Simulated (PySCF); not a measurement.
C3H7GeNO2 (SMILES C[O][GeH]([C]#N)[O]C)

The calculation's input:

```
{"job": {"xc": "PBE0", "basis": "pcSseg-1", "kind": "nmr", "pop": true}, "charge": 0, "multiplicity": 1}
C      2.411042    -0.509911     0.546872
O      1.683598    -0.112649    -0.604663
Ge     0.037941     0.377934    -0.735476
C     -0.305162     2.149618     0.008741
N     -0.522806     3.178908     0.456994
O     -0.891967    -0.766740     0.210864
C     -2.251183    -0.707825     0.600623
H      2.651094     0.351218     1.173946
H      3.335950    -0.964889     0.190531
H      1.852510    -1.238345     1.136647
H     -0.190926     0.366041    -2.218733
H     -2.517955     0.276517     0.991042
H     -2.385270    -1.453436     1.385427
H     -2.907543    -0.946914    -0.237984
```

Run with:

```sh
OMP_NUM_THREADS=1 python ens_run.py task.json out
```

Geometry: GFN2-xTB.

The calculation used PBE0/pcSseg-1, SCF density, gas phase, non-relativistic in PySCF.

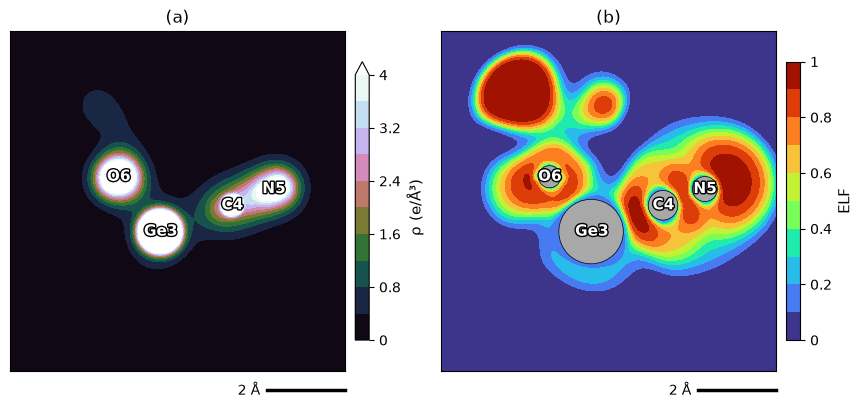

Figure 1. (a) total electron density; (b) ELF on the plane of atoms C4, Ge3 and O6. Grey discs cover the atomic cores in the ELF map.

What does the map show?

The plane passes through Ge, C, N and O nuclei.
C–N (1.14 Å): the density is about 3.6 e/Å³ at the midpoint; the ELF peaks at about 0.90 between the atoms; a short, multiple covalent bond.
C–Ge (1.95 Å): the density is about 0.82 e/Å³ at the midpoint; the ELF peaks at about 0.95 in the valence shell of C, 0.7 Å from its nucleus, and is about 0.65 at the midpoint.
The ELF also peaks beside N5 and O6, away from the bonds: lone-pair regions.

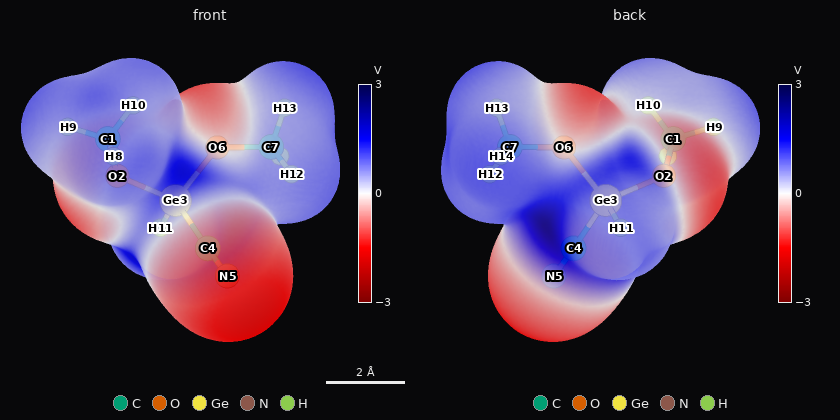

Figure 2. The molecular electrostatic potential painted on the density surface at 0.002 e/bohr³, seen from the front and from behind; red is negative and blue positive.

Describe the electrostatic potential map.

The most negative region (about −1.7 V, or −39 kcal/mol for a unit charge) lies over N5, the most positive (about +2.1 V, or +48 kcal/mol for a unit charge) over Ge3. N5 is the likeliest acceptor of a hydrogen bond.

Time and hardware: the PBE0/pcSseg-1 NMR shielding run behind this (14 atoms in its input) took 26 s of wall time on one thread of Arm Neoverse V2, with a peak memory of 0.76 GiB. The host was shared with other jobs.
